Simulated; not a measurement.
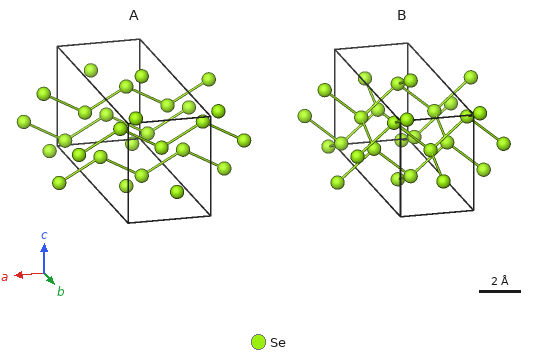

Two geometries of crystalline Se (built on the black phosphorus_64 type) (coarse preliminary run), drawn at one scale. One is the start of a relaxation, the other its converged end. The picture is a ball-and-stick view of the conventional cell (2 times the calculation's cell), seen from a free direction. Lengths and directions refer to the drawn axes.

Theory: DFT PBE, scalar-relativistic, plane waves, PAW. (plane-wave cutoff 420 eV; k-point mesh 6 × 6 × 4; occupations gaussian; smearing width 0.1 eV; no spin polarisation; cell and atoms relaxed; force threshold 0.04 eV/Å; at most 70 steps)

Which geometry has the lower energy?

Answer. Structure A is the relaxed one. Case: black phosphorus type (Cmce, No. 64). The largest moves relative to the cell, 0.29 Å, are those of Se atoms. The volume changes by +26.6 %, with a 3.746 → 4.232 Å (+13.0 %), b 11.883 → 12.795 Å (+7.7 %), c 4.957 → 5.160 Å (+4.1 %). Some distances before and after: Se–Se 2.494 → 3.145 Å, Se–Se 2.455 → 2.414 Å. Among the angles between lasting bonds that change: Se–Se–Se 99.5° → 122.4°. The space group stays Cmce (No. 64). The energy falls by 1.934 eV per cell of the calculation in 8 accepted moves (9 points after the start). Largest force component: 1.4 eV/Å at the start, 0.022 eV/Å at the end. The pressure goes from 8.90 to 0.04 GPa. At 1 point the geometry stayed and the basis and grid were re-selected for the new cell (energy shift of 3.1 meV per cell of the calculation at most each time). The run took of the order of 70 core-seconds on a shared host.
